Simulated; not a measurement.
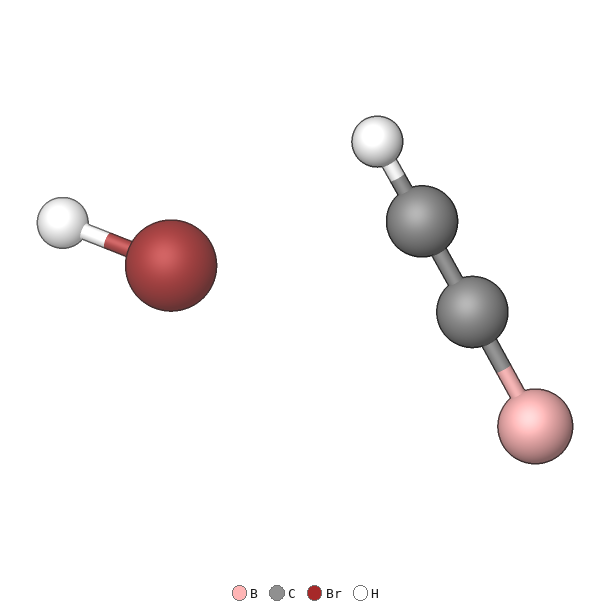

The computed structure is the end point of a PBE0-D4/def2-TZVP optimisation. No frequency run is at hand to confirm it as a minimum. Method: RKS PBE0-D4/def2-TZVPP.

Question: Estimate the LUMO energy (Kohn–Sham orbital).

Answer: −2.68 eV.

Question: What is the HOMO energy (Kohn–Sham orbital)?

Answer: −6.54 eV.

Time and hardware: the PBE0-D4/def2-TZVPP run behind this (6 atoms in its input) took 2 s of wall time on 2 threads of AMD EPYC 7B13. The host was shared with other jobs. The program was a development build.
